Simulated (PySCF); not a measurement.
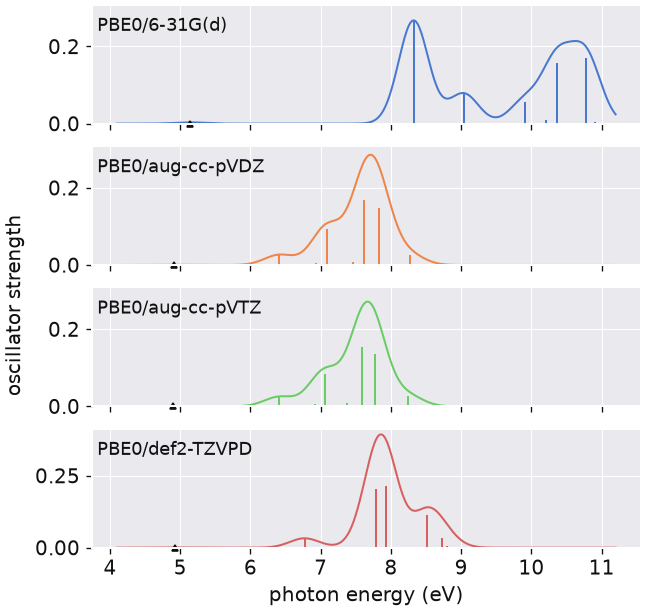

Vertical TDDFT spectra of C₂H₅N (N-methylmethanimine), SMILES C=NC at one geometry and several levels (PySCF 2.14.0, at a PBE0-D3(BJ)/def2-SVP geometry (no frequency check)); sticks with Gaussians of 1/e half-width 0.30 eV, the triangle marks S1, which has the same leading orbital pair at all these levels. Only the lowest states were computed, so the high end is incomplete.

Order the levels by their S1 energy.

From lowest to highest: PBE0/aug-cc-pVTZ 4.89 eV, PBE0/aug-cc-pVDZ 4.91 eV, PBE0/def2-TZVPD 4.92 eV, PBE0/6-31G(d) 5.13 eV; a spread of 0.24 eV.

Limits of at least one run: 6-31G(d) has no diffuse functions, so states with Rydberg character are missing or too high; core orbitals are frozen in the response; states above the negative HOMO energy depend on the basis.

Cost: 4 timed runs behind this (inputs of 8 atoms) needed 2.2 to 14 s of wall time each, on one thread of Arm Neoverse V1. For example: TDDFT PBE0/6-31G*, 2.2 s; TDDFT PBE0/aug-cc-pVTZ, 14 s. Each time covers all that its run computed. The hosts were shared with other jobs.
